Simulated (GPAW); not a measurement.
## TlCl (honeycomb monolayer): G0W0 with GPAW, start to end

Wanted: ground state, empty states, screening and self-energy for TlCl (honeycomb monolayer).

Main program and level: GPAW 26.7.0; LDA and many-body steps on it, plane waves.

**1. The starting structure**

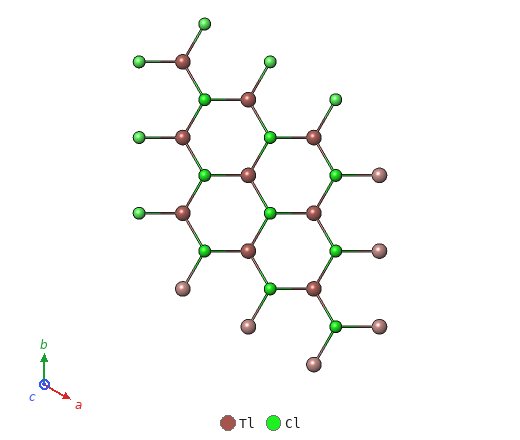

Start, viewed from above; thallium brown, chlorine green. 3×3×1 cells are drawn. Some periodic images of atoms are drawn too.

The cell holds 2 atoms: 1 Tl and 1 Cl. Cell: a = 3.799 Å, b = 3.799 Å, c = 11.400 Å, α = 90.0°, β = 90.0°, γ = 120.0°. Vacuum lies along c.

As a file:

```cif
data_structure
_symmetry_space_group_name_H-M 'P 1'
_symmetry_Int_Tables_number 1
_cell_length_a 3.7995
_cell_length_b 3.7995
_cell_length_c 11.4000
_cell_angle_alpha 90.000
_cell_angle_beta 90.000
_cell_angle_gamma 120.000
_cell_volume 142.52
loop_
_atom_site_label
_atom_site_type_symbol
_atom_site_fract_x
_atom_site_fract_y
_atom_site_fract_z
_atom_site_occupancy
Tl1 Tl 0.33333 0.66667 0.48246 1
Cl2 Cl 0.66667 0.33333 0.51754 1
```

The start is a generated structure, not a measured one. Spin-orbit coupling is left out unless a step names it.

**2. Relaxation**

This step: GPAW 26.7.0; DFT, LDA, plane waves, PAW.

A relaxation at this level of theory: leftover forces would pass straight into the levels.

File run.py:

```python
import json
import numpy as np
from gpaw.mpi import world
from ase import Atoms
from ase.constraints import FixSymmetry
from ase.filters import FrechetCellFilter
from ase.optimize import BFGS
from gpaw import GPAW, PW, FermiDirac

atoms = Atoms(['Tl', 'Cl'],
    cell=[[3.7994513505, 0.0000000000, 0.0000000000],
      [-1.8997256753, 3.2904213900, 0.0000000000],
      [0.0000000000, 0.0000000000, 11.4000000000]],
    scaled_positions=[[0.3333333333, 0.6666666667, 0.4824561404],
      [0.6666666667, 0.3333333333, 0.5175438596]],
    pbc=(True, True, False))
atoms.set_constraint(FixSymmetry(atoms))
atoms.calc = GPAW(mode=PW(550),
    xc='LDA',
    kpts={'size': (9, 9, 1), 'gamma': True},
    occupations=FermiDirac(0.02),
    convergence={'density': 1e-5},
    txt='relax.txt')
steps = []
opt = BFGS(FrechetCellFilter(atoms, mask=[1, 1, 0, 0, 0, 1]), logfile='bfgs.log')
opt.attach(lambda: steps.append([atoms.get_potential_energy(), atoms.cell[:], atoms.positions.copy(), atoms.get_forces()]))
converged = opt.run(fmax=0.03, steps=50)
res = {'converged': bool(converged), 'steps': steps, 'cell': atoms.cell[:], 'frac': atoms.get_scaled_positions()}

if world.rank == 0:
    with open('result.json', 'w') as f:
        json.dump(res, f, default=lambda x: x.tolist())
```

Run with:

```sh
$ mpirun -n 4 gpaw python run.py
```

Numbers of over 12 decimals in the logs are rounded to 6 here.

The log of the run:

```text
Step     Time          Energy          fmax
BFGS:    0        -2.017374       10.989766
BFGS:    1        -5.019355        5.296151
BFGS:    2        -6.315471        1.834515
[...]
BFGS:   14        -6.734101        0.083703
BFGS:   15        -6.736829        0.026125
```

Wall time 68 s (4 MPI ranks of Intel Xeon Platinum 8488C (Sapphire Rapids), shared host); peak memory 1.1 GiB.

Step by step:

```csv
step,energy less that of the first step (eV),largest force (eV/Å)
1,0.0000,4.7754
2,-3.0020,2.6225
3,-4.2981,1.0694
4,-4.5616,0.4418
5,-4.6067,0.1774
6,-4.6104,0.1062
7,-4.6110,0.0904
8,-4.6125,0.0624
9,-4.6159,0.0091
10,-4.6216,0.0744
11,-4.6299,0.1938
12,-4.6471,0.2880
13,-4.6925,0.4080
14,-4.7127,0.2580
15,-4.7167,0.0837
16,-4.7195,0.0072
```

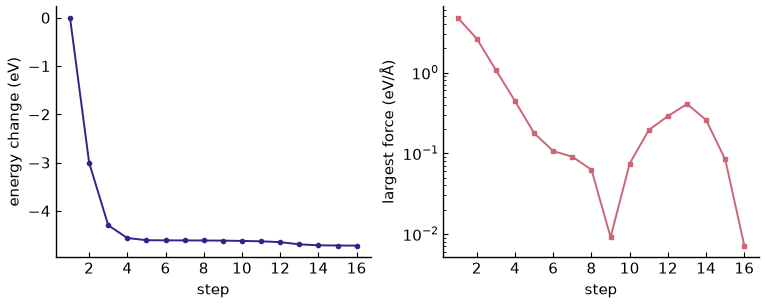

Energy and largest force along the relaxation.

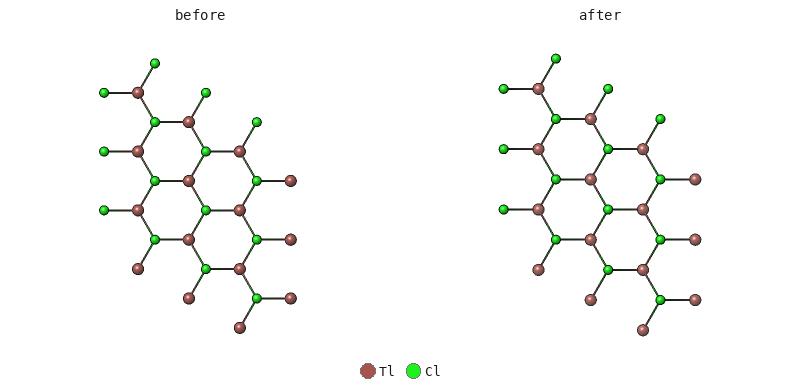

Before and after, at one scale.

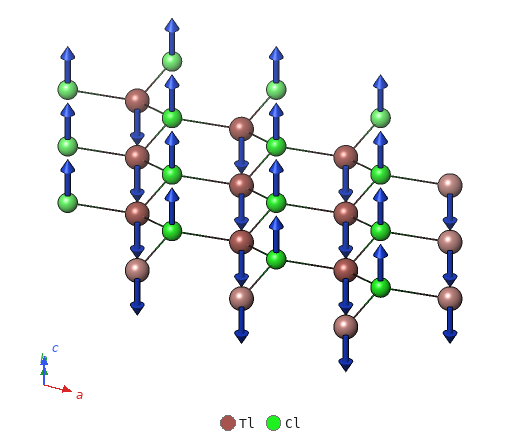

Displacements in the relaxation, exaggerated; the longest in the cell stands for 0.62 Å. 3×3×1 cells are drawn. Some periodic images of atoms are drawn too.

The atoms that moved most (Å):

| atom | dx | dy | dz | length |
| --- | --- | --- | --- | --- |
| Tl1 | 0.000 | 0.000 | -0.618 | 0.618 |
| Cl2 | 0.000 | 0.000 | 0.618 | 0.618 |

The relaxed structure:

```cif
data_structure
_symmetry_space_group_name_H-M 'P 1'
_symmetry_Int_Tables_number 1
_cell_length_a 3.9009
_cell_length_b 3.9009
_cell_length_c 11.4000
_cell_angle_alpha 90.000
_cell_angle_beta 90.000
_cell_angle_gamma 120.000
_cell_volume 150.24
loop_
_atom_site_label
_atom_site_type_symbol
_atom_site_fract_x
_atom_site_fract_y
_atom_site_fract_z
_atom_site_occupancy
Tl1 Tl 0.33333 0.66667 0.42833 1
Cl2 Cl 0.66667 0.33333 0.57180 1
```

**3. Ground state**

The ground-state density comes first.

File run.py:

```python
import json
import numpy as np
from gpaw.mpi import world
from ase import Atoms
from gpaw import GPAW, PW, FermiDirac

atoms = Atoms(['Tl', 'Cl'],
    cell=[[3.9009282599, 0.0000000000, 0.0000000000],
      [-1.9504641299, 3.3783029714, 0.0000000000],
      [0.0000000000, 0.0000000000, 11.4000000000]],
    scaled_positions=[[0.3333333333, 0.6666666667, 0.4283273920],
      [0.6666666667, 0.3333333333, 0.5718020595]],
    pbc=(True, True, False))
calc = GPAW(mode=PW(450),
    xc='LDA',
    kpts={'size': (9, 9, 1), 'gamma': True},
    occupations=FermiDirac(0.001),
    nbands=-7,
    convergence={'density': 1e-6, 'bands': -3},
    maxiter=100,
    txt='gs.txt')
atoms.calc = calc
res = {'energy': atoms.get_potential_energy()}
kpts = calc.get_ibz_k_points()
res['kpts'] = kpts
res['eigenvalues'] = [calc.get_eigenvalues(kpt=k) for k in range(len(kpts))]
res['n_electrons'] = calc.get_number_of_electrons()
calc.write('gs.gpw')

if world.rank == 0:
    with open('result.json', 'w') as f:
        json.dump(res, f, default=lambda x: x.tolist())
```

Run with:

```sh
$ mpirun -n 4 gpaw python run.py
```

The log of the run:

```text
__  _  _
 | _ |_)|_||  |
 |__||  | ||/\| - 26.7.0

Input parameters:
  mode=PW(ecut=450.000000),
  convergence={'density': 1e-06, 'bands': -3},
  kpts=MonkhorstPack(size=(9, 9, 1), gamma=True),
  maxiter=100,
  nbands=-7,
  occupations=Occupations(name='fermi-dirac', width=0.001, fixmagmom=False),
  xc=XC(name='LDA')
  [... matrices ...]
Diagonalizing LCAO Hamiltonian
Converting LCAO to pw mode

            Cl

        Tl

Atoms  # Å, Bohr magnetons
|   | symbol |         x |        y |        z |    initial magnetic moments |
| 0 |     Tl | -0.000000 | 2.252202 | 4.882932 | ( 0.0000,  0.0000,  0.0000) |
| 1 |     Cl |  1.950464 | 1.126101 | 6.518543 | ( 0.0000,  0.0000,  0.0000) |

Unit cell  # Å
| periodic |         x |        y |         z |   lengths |     angles |
|      yes |  3.900928 | 0.000000 |  0.000000 |  3.900928 |  90.000000 |
|      yes | -1.950464 | 3.378303 |  0.000000 |  3.900928 |  90.000000 |
|       no |  0.000000 | 0.000000 | 11.400000 | 11.400000 | 120.000000 |

Number of symmetries: 6
Symmetry operations  # r_c * U_cc + t_c -> r_c
|   | kind |            matrix            |
| 0 |  σ   |  1, 1, 0,  0,-1, 0,  0, 0, 1 |
| 1 |  E   |  1, 0, 0,  0, 1, 0,  0, 0, 1 |
| 2 |  C3  |  0, 1, 0, -1,-1, 0,  0, 0, 1 |
| 3 |  σ   |  0,-1, 0, -1, 0, 0,  0, 0, 1 |
| 4 |  σ   | -1, 0, 0,  1, 1, 0,  0, 0, 1 |
| 5 |  C3  | -1,-1, 0,  1, 0, 0,  0, 0, 1 |

BZ-sampling:
  Number of BZ points: 81
  Number of IBZ points: 12

  Monkhorst-Pack size: [9, 9, 1]
  Monkhorst-Pack shift: [0, 0, 0]

K-points  # in reciprocal-cell coordinates
|     |                                coordinates |     weight |
|   0 | (  0.00000000,   0.00000000,   0.00000000) | 0.01234568 |
|   1 | (  0.11111111,   0.00000000,   0.00000000) | 0.07407407 |
|   2 | (  0.22222222,  -0.11111111,   0.00000000) | 0.07407407 |
|   3 | (  0.22222222,   0.00000000,   0.00000000) | 0.07407407 |
|   4 | (  0.33333333,  -0.11111111,   0.00000000) | 0.14814815 |
|   5 | (  0.33333333,   0.00000000,   0.00000000) | 0.07407407 |
|   6 | (  0.33333333,   0.33333333,   0.00000000) | 0.02469136 |
|   7 | (  0.44444444,  -0.22222222,   0.00000000) | 0.07407407 |
|   8 | (  0.44444444,  -0.11111111,   0.00000000) | 0.14814815 |
|   9 | (  0.44444444,   0.00000000,   0.00000000) | 0.07407407 |
| ... |                                            |            |
|  11 | (  0.44444444,   0.44444444,   0.00000000) | 0.07407407 |

Plane wave coefficients: 3267
Cutoff: 450.000000 eV

Spin-components: 1 (collinear spins)
Bands:           17
Projectors:      11
Spin-degeneracy: 2
Datatype:        complex128

  Storage: CPU
  Wave functions: 10_663_488 bytes (2_665_872 per core)
  Projectors: 13_799_808 bytes (3_449_952 per core)
  [... matrices ...]
Parallelization:
  kpt:    4
  domain: 1
  band:   1

Density:
  Valence electrons: 20.0
  Components: 1
  Grid points: [20 20 56]
  Charge: 0.0  # |e|

Potential:
  Grid points: [20 20 56]

species:
  Tl:
    name:    Thallium
    Z:       81.0
    valence: 13
    core:    68
    charge:  0.0  # [|e|]
    compensation charges:
      type: gauss
      rc: 0.38  # [Å]
      lmax: 2
    cutoffs:
      filter: 2.11  # [Å]
      core: 2.55  # [Å]
    projectors
    | kind |    occ | energy [eV] | rcut [Å] |
    |   6s |  2.000 |      -9.777 |    1.212 |
    |   6p |  1.000 |      -2.584 |    1.270 |
    |   5d | 10.000 |     -15.654 |    1.191 |
    |    s |        |      17.435 |    1.212 |
    |    p |        |      24.627 |    1.270 |
    |    d |        |      11.557 |    1.191 |

    Using partial waves for Tl as LCAO basis

  Cl:
    name:    Chlorine
    Z:       17.0
    valence: 7
    core:    10
    charge:  0.0  # [|e|]
    compensation charges:
      type: gauss
      rc: 0.25  # [Å]
      lmax: 2
    cutoffs:
      filter: 1.40  # [Å]
      core: 1.49  # [Å]
    projectors
    | kind |    occ | energy [eV] | rcut [Å] |
    |   3s |  2.000 |     -20.688 |    0.794 |
    |   3p |  5.000 |      -8.701 |    0.794 |
    |    s |        |       6.523 |    0.794 |
    |    p |        |      18.511 |    0.794 |
    |    d |        |       0.000 |    0.794 |

    Using partial waves for Cl as LCAO basis

Reference energy: -562266.967151  # eV

eigensolver:
  PPCG
  Converge bands: -3
  niter=2

density mixing:
  MSR1-Mixer
  Pratt-step length: 0.05
  Maximum mixing coefficient: 0.75
  Old densities: 10
  SVD Regularization: 0.005
  Good broyden scale: 1.0
  Trust region scale: 1.0
  Backstep threshold: 4.0
  History deletion threshold: 6.0
  Fourier metric: weight=20.0, sigma=0.015

occupation numbers:
  Fermi-Dirac:
    width: 0.0010  # eV

poisson solver:
  ecut: 3600.000000  # eV

xc functional:
  name: None

Initialization done in: 1.650 s

convergence criteria:
- Maximum integral of absolute [dens]ity change: 1e-06 electrons / valence electron
- Maximum [total energy] change in last 3 cyles: 0.0005 eV / valence electron
- Maximum integral of absolute [eigenst]ate change: 4e-08 eV^2 / valence electron
maximum number of iterations: 100

SCF iterations
|iter     |     time |      energy | eigst |  dens |
|iter:   1|  |   -6.971337 | +1.34 |       |
|iter:   2|  |   -6.902398 | +0.22 | -1.34 |
|iter:   3|  |   -6.689578 | -0.79 | -1.38 |
|iter:   4|  |   -6.684370 | -2.09 | -1.84 |
|iter:   5|  |   -6.683877c| -3.10 | -2.23 |
|iter:   6|  |   -6.683782c| -3.97 | -2.71 |
|iter:   7|  |   -6.683777c| -5.02 | -3.38 |
|iter:   8|  |   -6.683777c| -6.06 | -3.87 |
|iter:   9|  |   -6.683777c| -6.97 | -4.43 |
|iter:  10|  |   -6.683777c| -7.64c| -5.13 |
|iter:  11|  |   -6.683777c| -8.00c| -5.60 |
|iter:  12|  |   -6.683777c| -8.43c| -6.24c|

Converged in 12 steps
SCF loop duration: 1.823 s (0.152 s/step)
Energy contributions relative to reference atoms: (reference = -562266.967151)
  [... matrices ...]
Energy contributions:
  Kinetic:          10.187858
  Coulomb:         -10.484363
  Zero:              0.078717
  External:          0.000000
  Xc:               -6.465989
  Entropy:          -0.000000
  Spinorbit:         0.000000
  ----------------------------
  Free energy:      -6.683777
  Extrapolated:     -6.683777

dipole moment: (-1.412609, 0.815575, -0.224964)  # |e|*Ang

Fermi level: -1.581
Eigenvalues  # (at kpt = [0.000, 0.000, 0.000])
| band index |      eig [eV] | occ [0-2] |
|          0 |       -16.809 |     2.000 |
|        ... |               |           |
|          2 |       -12.654 |     2.000 |
|          3 |       -12.588 |     2.000 |
|          4 |       -12.478 |     2.000 |
|          5 |       -12.478 |     2.000 |
|          6 |        -8.100 |     2.000 |
|          7 |        -4.049 |     2.000 |
|          8 |        -4.049 |     2.000 |
|          9 |        -3.730 |     2.000 |
|         10 |         0.296 |     0.000 |
|         11 |         3.073 |     0.000 |
|         12 |         4.418 |     0.000 |
|         13 |         4.588 |     0.000 |
|         14 |         4.588 |     0.000 |
|         15 |         5.812 |     0.000 |
|         16 |         8.401 |     0.000 |

Gap: 3.285 eV
Transition (v -> c):
  (s=0, k=6, n=9, [0.33, 0.33, 0.00]) -> (s=0, k=9, n=10, [0.44, 0.00, 0.00])
Direct/indirect transitions are different
Direct gap: 3.490 eV
Transition at: (s=0, k=9, n=9, [0.44, 0.00, 0.00])
vacuum-level: 3.460  # V
# Writing to gs.gpw (mode='')
  [... matrices ...]
```

The job ended after 5.1 s (4 MPI ranks; peak memory 0.7 GiB; 20 s of CPU time).

Numbers from this step:

```
total energy               : -6.684 eV
gap                        : 3.285 eV
k of the valence top       : 0.3333, 0.3333, 0
k of the conduction bottom : 0.4444, 0, 0
least direct gap           : 3.490 eV
```

The gap is indirect, with the least direct gap 0.21 eV higher.

**4. Bands along the symmetry lines**

The cheap functional maps the bands first; the places of the edges decide which points the dearer methods must see.

File run.py:

```python
import json
import numpy as np
from gpaw.mpi import world
from gpaw import GPAW

path = [[0.000000, 0.000000, 0.000000],
    [0.062500, 0.000000, 0.000000],
    [0.125000, 0.000000, 0.000000],
    [0.187500, 0.000000, 0.000000],
    [0.250000, 0.000000, 0.000000],
    [0.312500, 0.000000, 0.000000],
    [0.375000, 0.000000, 0.000000],
    [0.437500, 0.000000, 0.000000],
    [0.500000, 0.000000, 0.000000],
    [0.479167, 0.041667, 0.000000],
    [0.458333, 0.083333, 0.000000],
    [0.437500, 0.125000, 0.000000],
    [0.416667, 0.166667, 0.000000],
    [0.395833, 0.208333, 0.000000],
    [0.375000, 0.250000, 0.000000],
    [0.354167, 0.291667, 0.000000],
    [0.333333, 0.333333, 0.000000],
    [0.291667, 0.291667, 0.000000],
    [0.250000, 0.250000, 0.000000],
    [0.208333, 0.208333, 0.000000],
    [0.166667, 0.166667, 0.000000],
    [0.125000, 0.125000, 0.000000],
    [0.083333, 0.083333, 0.000000],
    [0.041667, 0.041667, 0.000000],
    [0.000000, 0.000000, 0.000000]]
calc = GPAW('gs.gpw').fixed_density(kpts=path,
    symmetry='off',
    nbands=20,
    convergence={'bands': 16},
    txt='bands.txt')
res = {}
kpts = calc.get_ibz_k_points()
res['kpts'] = kpts
res['eigenvalues'] = [calc.get_eigenvalues(kpt=k) for k in range(len(kpts))]
res['n_electrons'] = calc.get_number_of_electrons()

if world.rank == 0:
    with open('result.json', 'w') as f:
        json.dump(res, f, default=lambda x: x.tolist())
```

Run with:

```sh
$ mpirun -n 4 gpaw python run.py
```

The log of the run:

```text
Diagonalizing LCAO Hamiltonian
Converting LCAO to pw mode
convergence criteria:
- Maximum integral of absolute [eigenst]ate change: 4e-08 eV^2 / valence electron
maximum number of iterations: 100

SCF iterations
|iter     |     time |      energy | eigst |  dens |
|iter:   1|  |             | +1.90 |       |
|iter:   2|  |             | +0.78 |       |
|iter:   3|  |             | -0.41 |       |
[...]
|iter:   9|  |             | -6.23 |       |
|iter:  10|  |             | -6.97 |       |
|iter:  11|  |             | -7.64c|       |
SCF steps: 11
  __  _  _
 | _ |_)|_||  |
 |__||  | ||/\| - 26.7.0

Input parameters:
  mode=PW(ecut=450.000000),
  convergence={'bands': 16},
  gpts=array([20, 20, 56]),
  kpts=KPoints(kpts=array([[0.      , 0.      , 0.      ],
         [0.0625  , 0.      , 0.      ],
         [0.125   , 0.      , 0.      ],
         [0.1875  , 0.      , 0.      ],
[...]
[0.479167, 0.041667, 0.      ],
         [0.458333, 0.083333, 0.      ],
[...]
[0.416667, 0.166667, 0.      ],
[...]
[0.25    , 0.25    , 0.      ],
[...]
[0.125   , 0.125   , 0.      ],
         [0.083333, 0.083333, 0.      ],
         [0.041667, 0.041667, 0.      ],
         [0.      , 0.      , 0.      ]])),
  maxiter=100,
  nbands=20,
  occupations=Occupations(name='fermi-dirac', width=0.001, fixmagmom=False),
  parallel={},
  symmetry=Symmetry(point_group=False, time_reversal=False),
  xc=XC(name='LDA')
```

Run time: 6.9 s. Hardware: 4 MPI ranks; peak memory 0.78 GiB.

Numbers from this step:

```
gap                        : 3.220 eV
k of the valence top       : 0.3333, 0.3333, 0
k of the conduction bottom : 0.5, 0, 0
least direct gap           : 3.458 eV
```

The gap is 3.220 eV, −0.064 eV from the run before at this level.

Electronic bands along the path, in eV, zero at the top of the highest filled band:

| point | band 7 | band 8 | band 9 | band 10 | band 11 | band 12 | band 13 | band 14 |
| --- | --- | --- | --- | --- | --- | --- | --- | --- |
| Γ | -4.75 | -0.70 | -0.70 | -0.38 | 3.65 | 6.43 | 7.77 | 7.94 |
| M | -4.34 | -1.91 | -1.16 | -0.24 | 3.22 | 5.74 | 6.96 | 8.24 |
| K | -4.18 | -2.08 | -1.56 | 0.00 | 3.70 | 4.78 | 6.49 | 9.39 |
| Γ | -4.75 | -0.70 | -0.70 | -0.38 | 3.65 | 6.43 | 7.77 | 7.94 |

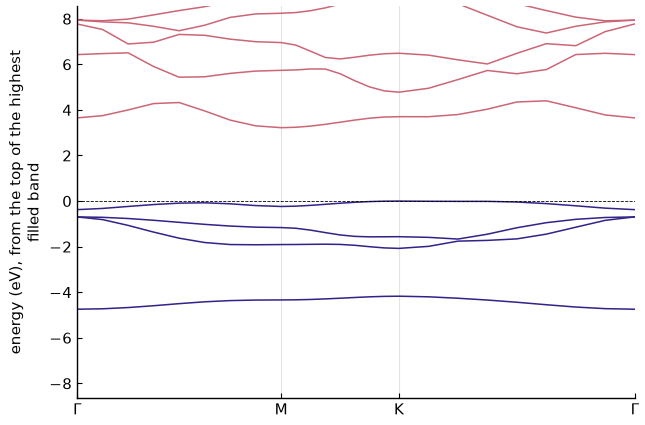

Electronic bands along the path; lines of filled and empty bands in two colours.

**5. Empty states on the mesh, 6×6×1 mesh, 254 bands**

The sums over transitions need many empty states on a uniform mesh; this step solves for them.

File run.py:

```python
import json
import numpy as np
from gpaw.mpi import world
from gpaw import GPAW

calc = GPAW('gs.gpw').fixed_density(kpts={'size': (6, 6, 1), 'gamma': True},
    parallel={'domain': 1, 'band': 1},
    txt='nscf.txt')
calc.diagonalize_full_hamiltonian(nbands=254)
calc.write('full.gpw', mode='all')
res = {}
kpts = calc.get_ibz_k_points()
res['kpts'] = kpts
res['eigenvalues'] = [calc.get_eigenvalues(kpt=k) for k in range(len(kpts))]
res['n_electrons'] = calc.get_number_of_electrons()

if world.rank == 0:
    with open('result.json', 'w') as f:
        json.dump(res, f, default=lambda x: x.tolist())
```

Run with:

```sh
$ mpirun -n 4 gpaw python run.py
```

The log of the run:

```text
Diagonalizing LCAO Hamiltonian
Converting LCAO to pw mode
convergence criteria:
- Maximum integral of absolute [eigenst]ate change: 4e-08 eV^2 / valence electron
maximum number of iterations: 100

SCF iterations
|iter     |     time |      energy | eigst |  dens |
|iter:   1|  |             | +1.27 |       |
|iter:   2|  |             | +0.21 |       |
|iter:   3|  |             | -0.86 |       |
[...]
|iter:   8|  |             | -5.77 |       |
|iter:   9|  |             | -6.77 |       |
|iter:  10|  |             | -7.48c|       |
SCF steps: 10
  __  _  _
 | _ |_)|_||  |
 |__||  | ||/\| - 26.7.0

Input parameters:
  mode=PW(ecut=450.000000),
  convergence={'density': 1e-06, 'bands': -3},
  gpts=array([20, 20, 56]),
  kpts=MonkhorstPack(size=(6, 6, 1), gamma=True),
  maxiter=100,
  nbands=17,
  occupations=Occupations(name='fermi-dirac', width=0.001, fixmagmom=False),
  parallel={'domain': 1, 'band': 1},
  xc=XC(name='LDA')
Matrix size: 3267x3267
# Writing to full.gpw (mode='all')
  [... matrices ...]

timing:  # [seconds]
  Total: 45.259  # ━━━━━━━━━━━━━━━━━━━━━━━━━━━━━━━━━━━━━━━━━━━━━━━━━━━━━━━━━━
```

It took 49 s on 4 MPI ranks; peak memory 4 GiB; 3.3 min of CPU time.

Numbers from this step:

```yaml
gap: 3.220 eV
k_of_the_valence_top: 0.3333, 0.3333, 0
k_of_the_conduction_bottom: 0.5, 0.5, 0
least_direct_gap: 3.458 eV
k_points_computed: 7
lowest_point_of_the_top_converged_band_above_the_valence_top: 79.7509 eV
```

On this mesh the gap is 3.220 eV.

(Continued in part 2 of 2.)

[Paths, hosts, dates, memory and timing lines, banners, echoed tables and standing remarks are left out of the program output.]

[Logs are printed without paths, hosts, clocks, repeated set-up lines and the standing remarks that a program may print on its own settings, such as how far it seeks lower states.]

[Runs of the session that timed out or met a known fault of the program may be left out.]

[Hosts, paths, dates, database ids (printed as entryN), source tags and the programs' standing remarks are cut or masked in the printed files.]
